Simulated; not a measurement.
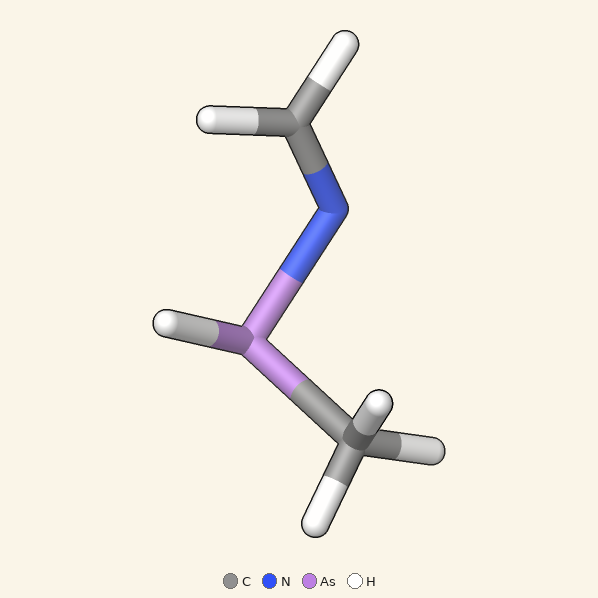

The picture shows the input geometry.

Input:

```yaml
crystal:
  periodic: [false, false, false]
  atoms:
    - {symbol: C, position_ang: [-0.740756, 1.911463, -0.129161]}
    - {symbol: N, position_ang: [-1.057656, 0.694030, -0.128438]}
    - {symbol: As, position_ang: [-0.277481, -0.497554, 1.078919]}
    - {symbol: C, position_ang: [0.490833, -1.677057, -0.283204]}
    - {symbol: H, position_ang: [0.035819, 2.357750, 0.509871]}
    - {symbol: H, position_ang: [-1.256180, 2.596642, -0.809994]}
    - {symbol: H, position_ang: [1.017920, 0.287231, 1.352494]}
    - {symbol: H, position_ang: [-0.325929, -2.209900, -0.769727]}
    - {symbol: H, position_ang: [1.143154, -2.401030, 0.207132]}
    - {symbol: H, position_ang: [1.053276, -1.112774, -1.025091]}
basis:
  gaussian: {orbitals: def2-SVP}
magnetization: {spin_polarized: true, initial_magnetization: 0}
hamiltonian: {xc: {name: BLYP}, dispersion: d4}
md: {timestep: 1 fs, n_steps: 20, ensemble: nvt_nose_hoover, temperature: 1000, initial_velocities: maxwell_boltzmann, seed: 956}
```

Command:

```sh
dft run in.yaml --threads 4 --pin off --events-out ev --progress --plain --max-ram 10444MiB
```

Output (its end):

```
mean field -64490.82345465 eV, -2369.9940485082 hartree, gradient 1.3e-5 eV, S^2 0.000000; 1 other end points of the search recorded, 0 dependent functions left out
the calculation of the forces begins
reference -64490.82376475 eV, -2369.9940599041 hartree; 29, 29 occupied and 75, 75 virtual orbitals, 1199 factors
md step    20: t =    20.00 fs  T =   423.9 K  F+E_penalty+E_count = -64491.24798453 eV  E_kin = 0.438322 eV  conserved = -64490.81779750 eV  (35 SCF iters, 5 dispersion substeps)
Total energy: -64491.24829463 eV, -2370.0096610895 hartree
Atom 0 at    -0.727873     2.019670    -0.194218 Å, force     1.546973    -0.385825     1.491155 eV/Å
Atom 1 at    -1.072626     0.799174    -0.114881 Å, force     0.407729    -0.986145     0.514107 eV/Å
Atom 2 at    -0.295288    -0.518877     1.105969 Å, force     0.508205    -0.097877    -1.006967 eV/Å
Atom 3 at     0.581206    -1.767020    -0.353833 Å, force    -4.067941    -2.032619     1.668992 eV/Å
Atom 4 at     0.090492     2.654765     0.307837 Å, force    -0.320863    -0.978278     0.041838 eV/Å
Atom 5 at    -1.297830     2.597339    -0.846586 Å, force    -1.459508     1.656092    -1.789101 eV/Å
Atom 6 at     1.120147     0.126019     1.319475 Å, force    -0.163392     0.129800     0.115563 eV/Å
Atom 7 at    -0.093891    -2.714196    -0.631547 Å, force     1.374082     1.409166     1.146816 eV/Å
Atom 8 at     1.552457    -1.952044    -0.011345 Å, force     1.910223    -0.856368     0.712924 eV/Å
Atom 9 at     0.597845    -1.287545    -1.255307 Å, force     0.264492     2.142053    -2.895327 eV/Å
Dipole moment:     0.230875     0.090244     0.002971 e Å
```

The calculation finished and met its thresholds.

Timing: the run behind this (10 atoms in its input) needed 33 s of wall time on 4 threads of Arm Neoverse V1. The host was shared, and the program was a development build.
